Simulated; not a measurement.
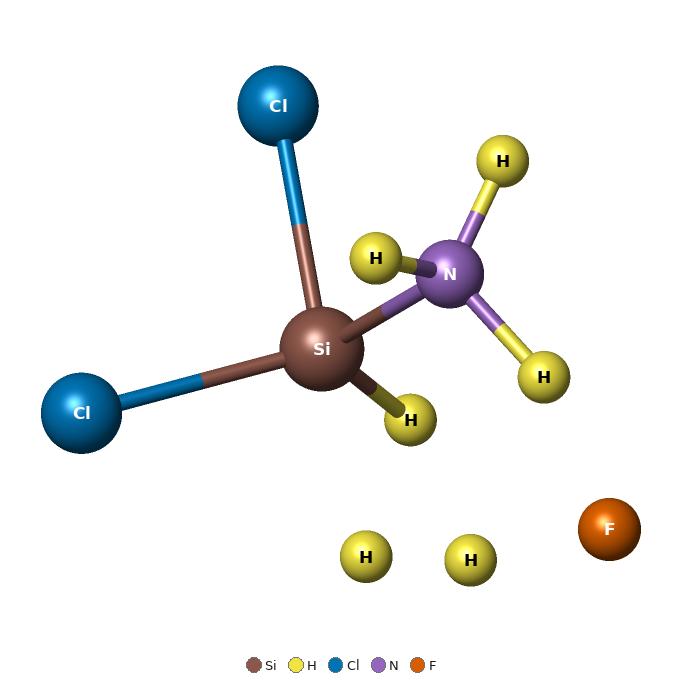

Sticks follow a distance rule. Harmonic vibrations computed with RKS PBE0-D4/def2-TZVP at a stationary point of the same level.

Question: How many imaginary frequencies does it have?

Answer: A first-order saddle point: one imaginary frequency, 945i cm⁻¹.

Question: List the wavenumbers.

Answer: 27 modes: 945i, 45, 146, 186, 219, 263, 361, 467, 498, 547, 607, 695, 724, 887, 917, 985, 1028, 1177, 1346, 1531, 1604, 1627, 1850, 2249, 2312, 3504, 3582 cm⁻¹.

Time and hardware: the PBE0-D4/def2-TZVP vibrational analysis behind this (11 atoms in its input) took 1.9 min of wall time on 8 threads of Arm Neoverse V1. The host was shared, and the program was a development build.
